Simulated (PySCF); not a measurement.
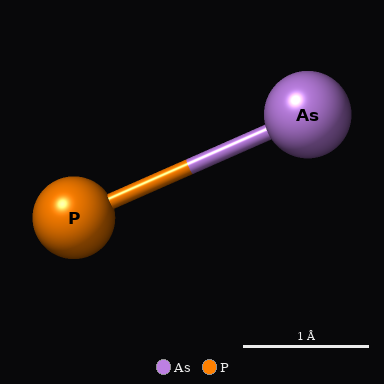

A diatomic species, drawn at its HSE06/3-21G bond length. The species is neutral and a spin singlet. Program: PySCF 2.14.0; non-relativistic.

Give the equilibrium distance, the harmonic wavenumber and the dissociation energy to ground-configuration atoms with CCSD(T)/3-21G; CCSD/3-21G; HF/3-21G; HSE06/3-21G; MP2/3-21G; PBE0/3-21G; SCS-MP2/3-21G.

The species is AsP.

| level | r_e (Å) | ω_e (cm⁻¹) | D_e (eV) |
| --- | --- | --- | --- |
| CCSD(T)/3-21G | 2.127 | 479 | 2.50 |
| CCSD/3-21G | 2.115 | 497 | 2.35 |
| HF/3-21G | 2.027 | 628 | −0.67 |
| HSE06/3-21G | 2.063 | 569 | 3.28 |
| MP2/3-21G | 2.185 | 393 | 2.74 |
| PBE0/3-21G | 2.061 | 571 | 3.20 |
| SCS-MP2/3-21G | 2.168 | 418 | 2.62 |

The run warned: spin symmetry breaks on the stretched side.
